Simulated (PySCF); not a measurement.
## Electronic structure of C₂H₂F₄ in real space

Input

```
{"job": {"kind": "nmr", "xc": "PBE0", "basis": "pcSseg-2"}, "charge": 0, "multiplicity": 1}
F     -0.542850     1.093243     1.239401
C     -0.371063     0.658029    -0.024427
F      0.372565     1.564875    -0.688645
C      0.384423    -0.663019     0.010888
F      0.557086    -1.097879    -1.252755
F     -0.359615    -1.570238     0.674501
H     -1.345903     0.557196    -0.511954
H      1.358784    -0.562273     0.499392
```

Command:

```sh
OMP_NUM_THREADS=1 python probes_run.py task.json out
```

Geometry: PBE0-D3(BJ)/def2-TZVP.

Level of theory: PBE0/pcSseg-2, SCF density, gas phase, non-relativistic (PySCF 2.14.0).

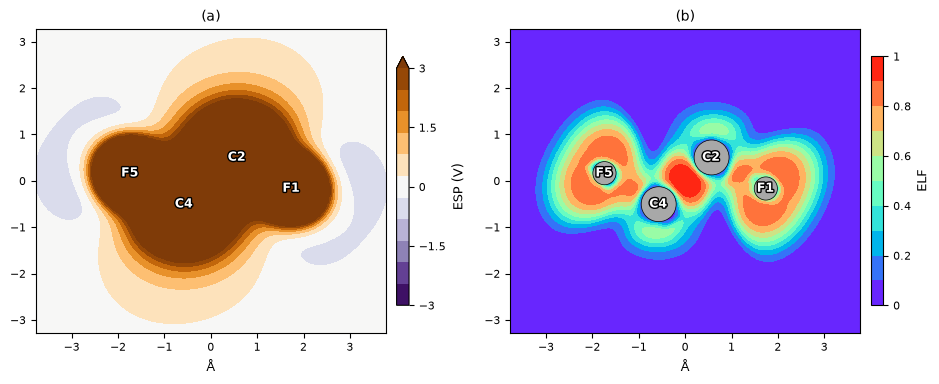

Figure 1. (a) electrostatic potential; (b) ELF on the plane of atoms C2, C4 and F5. Grey discs cover the atomic cores in the ELF map.

> Interpret the plot.

- The section cuts through F and C sites.
- C–F (1.35 Å): the ELF peaks at about 0.85 between the atoms: a polar covalent bond.
- C–C (1.52 Å): the ELF peaks at about 1 between the atoms; localised, covalent bonding.
- The ELF also peaks beside F1 and F5, away from the bonds: lone-pair regions.
- In this plane, outside the dense part of the molecule, the potential is most negative (−0.4 V) near F1 and F5.

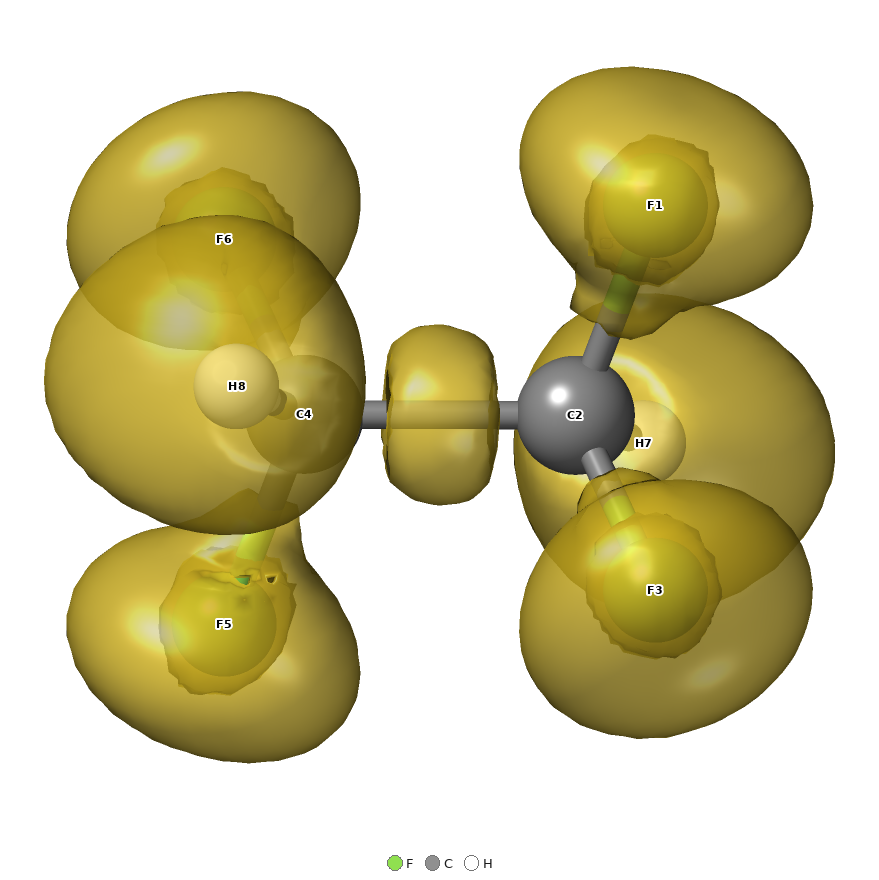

Figure 2. Isosurface of the ELF at 0.75 (yellow), seen at a tilt. Only the valence region is drawn (cores and ρ < 0.01 e/Å³ removed).

> What do the ELF domains correspond to?

The ELF exceeds this value in one region between bonded C–C atoms (shared pairs), two regions around hydrogen nuclei and four regions on F in which the atom's valence shell and bonds are merged.

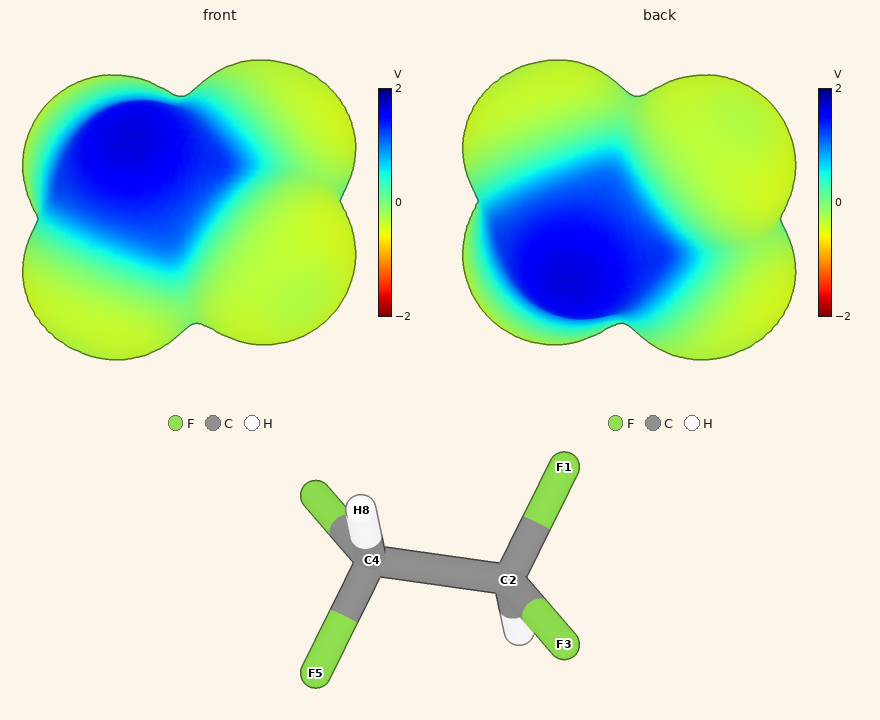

Figure 3. The molecular electrostatic potential painted on the density surface at 0.002 e/bohr³, seen from the front and from behind; red is negative and blue positive. The bare structure is drawn below in the same view.

> Where is the surface potential most negative and most positive?

The most negative region (about −0.4 V) lies over F1, F3, F5 and F6, the most positive (about +1.7 V) over H7 and H8.

Cost: the PBE0/pcSseg-2 NMR shielding run behind this (8 atoms in its input) took 17 s of wall time on one thread of Intel Xeon 6975P-C, with a peak memory of 1 GiB. The host was shared with other jobs.
